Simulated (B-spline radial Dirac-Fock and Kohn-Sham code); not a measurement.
Neutral californium. The calculation used Dirac partial waves in the static Dirac–Fock field, no polarisation or annihilation (a B-spline radial code).

What should this plot look like? Integrated elastic and transport cross sections for positrons against energy.

The elastic and first transport cross sections are 25.8 and 4.45 bohr² at 139 eV, 2.94 and 0.0555 bohr² at 16.8 keV and 1.57 and 0.0129 bohr² at 50.1 keV. Their ratio rises overall from 5.8 to 120 as the scattering turns forward. The model is rough under about 200 eV.

Here it is:

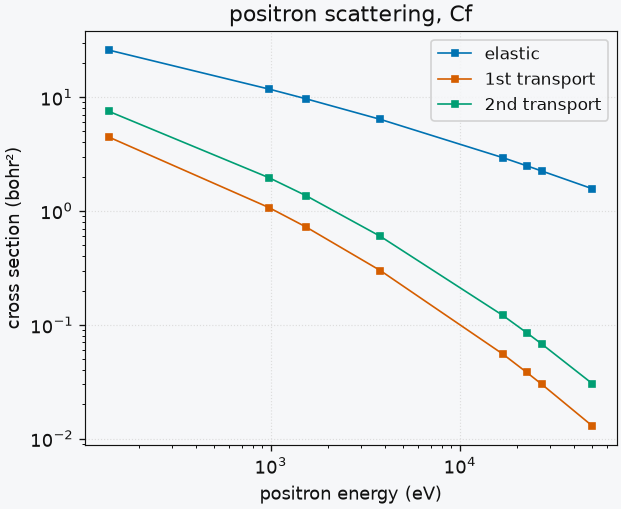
